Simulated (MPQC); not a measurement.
# B3LYP/def2-TZVPD run of CH2BrF (bromofluoromethane)

What is the vertical electron affinity of CH2BrF (bromofluoromethane) at B3LYP/def2-TZVPD? 

Program for the calculation: MPQC 2.3.1.

3 further runs of the same task are left out: 1 that didn't finish, 2 set aside as unsound or not needed.

**1. Starting point**

CH2BrF has 5 atoms, charge 0, and is taken as a singlet. SMILES: `FCBr`. The shape is that of a PBE0-D4/def2-TZVP optimisation.

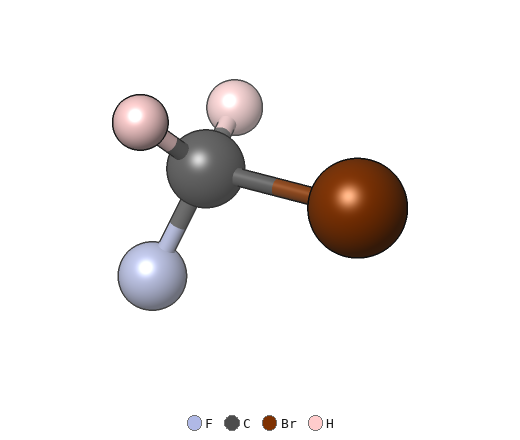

Viewed from a chosen angle; fluorine light blue, carbon dark grey, bromine brown, hydrogen pink.

**2. The energy at B3LYP/def2-TZVPD**

The input, mol.in:

```
% CH2BrF
molecule<Molecule>: (
    symmetry = c1
    unit = bohr
    { atoms geometry } = {
        F  [ 1.29805288     2.21230237     0.30802536 ]
        C  [ 0.28345892    -0.12604473     0.14475302 ]
        Br [ -2.91943789    -0.02362158    -1.61609378 ]
        H  [ 1.52633179    -1.34850856    -0.94561895 ]
        H  [ -0.09391939    -0.85321135     2.03069969 ]
    }
)
basis<GaussianBasisSet>: (
    name = "def2-TZVPD"
    molecule = $:molecule
    basisdir = "."
    puream = yes
)
mpqc: (
    checkpoint = no
    savestate = no
    restart = no
    do_energy = yes
    do_gradient = no
    optimize = no
    mole<CLKS>: (
        molecule = $:molecule
        basis = $:basis
        total_charge = 0
        memory = 1000000000
        print_evals = yes
        maxiter = 60
        functional<StdDenFunctional>: ( name = "B3LYP" )
        integrator<RadialAngularIntegrator>: ( grid = coarse )
        guess_wavefunction<CLHF>: (
            molecule = $:molecule
            total_charge = 0
            memory = 1000000000
            value_accuracy = 1e-3
            basis<GaussianBasisSet>: (
                name = "STO-3G"
                molecule = $:molecule
            )
        )
    )
)
```

The basis set def2-TZVPD is read from a file made from the Basis Set Exchange's data (not shown).

The run is started by

```
mpqc mol.in > mol.out
```

The log of the run:

```text
MPQC: Massively Parallel Quantum Chemistry
[...]
      CLSCF::init: total charge = 0
[...]
      nbasis = 30
[...]
      iter     1 energy = -2680.4978113941 delta = 5.05330e-01
[...]
  WARNING: BeckeIntegrationWeight usually uses the atomic maximum
           probability radius, however this is not available for
[...]
  Integrated electron density error = 0.000628580686
  iter     1 energy = -2711.0829323767 delta = 9.70143e-02
[...]
  Integrated electron density error = -0.000048477265
  iter     7 energy = -2713.3897083705 delta = 3.51889e-04
  Integrated electron density error = -0.000046985682
  iter     8 energy = -2713.3897177986 delta = 7.60302e-05
  Integrated electron density error = -0.000047543839
  iter     9 energy = -2713.3897281270 delta = 2.73801e-05
  Integrated electron density error = -0.000047634267
  iter    10 energy = -2713.3897283608 delta = 4.94379e-06
[...]
  LUMO is    27   A =  -0.028574
  total scf energy = -2713.3897283608
Value of the MolecularEnergy: -2713.3897283608
[...]
        symmetry = c1
[...]
```

Wall time 68 s (1 thread of Arm Neoverse V2, shared host); peak memory 0.53 GiB.

**3. The doublet anion at the same level**

The input, input.in:

```
% emacs should use -*- KeyVal -*- mode
molecule<Molecule>: (
    symmetry = c1
    unit = bohr
    { atoms geometry } = {
        F  [ 1.29805288 2.21230237 0.30802536 ]
        C  [ 0.28345892 -0.12604473 0.14475302 ]
        Br [ -2.91943789 -0.02362158 -1.61609378 ]
        H  [ 1.52633179 -1.34850856 -0.94561895 ]
        H  [ -0.09391939 -0.85321135 2.03069969 ]
    }
)
basis<GaussianBasisSet>: (
    name = "def2-TZVPD"
    molecule = $:molecule
    basisdir = "."
    puream = yes
)
mpqc: (
    checkpoint = no
    savestate = no
    restart = no
    do_energy = yes
    do_gradient = no
    optimize = no
    mole<UKS>: (
        molecule = $:molecule
        basis = $:basis
        total_charge = -1
        multiplicity = 2
        memory = 1000000000
        print_evals = yes
        maxiter = 60
        functional<StdDenFunctional>: ( name = "B3LYP" )
        integrator<RadialAngularIntegrator>: ( grid = coarse )
        guess_wavefunction<UHF>: (
            molecule = $:molecule
            total_charge = -1
            multiplicity = 2
            memory = 1000000000
            value_accuracy = 1e-3
            basis<GaussianBasisSet>: (
                name = "STO-3G"
                molecule = $:molecule
            )
        )
    )
)
```

The basis set def2-TZVPD is read from a file made from the Basis Set Exchange's data (not shown).

The run is started by

```
mpqc input.in > input.out
```

The log of the run:

```text
MPQC: Massively Parallel Quantum Chemistry
[...]
      USCF::init: total charge = -1
[...]
      iter     1 energy = -2680.2178103283 delta = 5.16760e-01
[...]
  WARNING: BeckeIntegrationWeight usually uses the atomic maximum
           probability radius, however this is not available for
[...]
  Integrated electron density error = 0.000459402630
  iter     1 energy = -2710.8143509509 delta = 1.00735e-01
[...]
  Integrated electron density error = -0.000124283112
  iter    49 energy = -2713.3605815215 delta = 1.72143e-06
  Integrated electron density error = -0.000124285203
  iter    50 energy = -2713.3605815216 delta = 1.59608e-06
  Integrated electron density error = -0.000124288464
  iter    51 energy = -2713.3605815216 delta = 1.68182e-06
  Integrated electron density error = -0.000124289380
  iter    52 energy = -2713.3605815216 delta = 1.22836e-06
[...]
  <S^2>      = 0.750858
  total scf energy = -2713.3605815216
Value of the MolecularEnergy: -2713.3605815216
[...]
        symmetry = c1
[...]
        nbasis = 152
[...]
      nalpha = 27
      nbeta = 26
[...]
```

Run time: 5.9 min. Hardware: 1 thread of Arm Neoverse V2, shared host; peak memory 0.56 GiB.

**4. Outcome**

At B3LYP/def2-TZVPD:

| quantity | value |
| --- | --- |
| singlet CH2BrF: total energy | -2713.38973 Eh |
| singlet CH2BrF: HOMO energy | -8.08 eV |
| singlet CH2BrF: LUMO energy | -0.78 eV |
| singlet CH2BrF: HOMO–LUMO gap | 7.30 eV |
| doublet anion: total energy | -2713.36058 Eh |
| doublet anion: ⟨S²⟩ | 0.751 |
| vertical electron affinity (to the doublet anion) | -0.793 eV |

In words: The anion lies 0.79 eV (18.3 kcal/mol) above the neutral: the electron isn't bound at this level, and such a value depends on the basis.
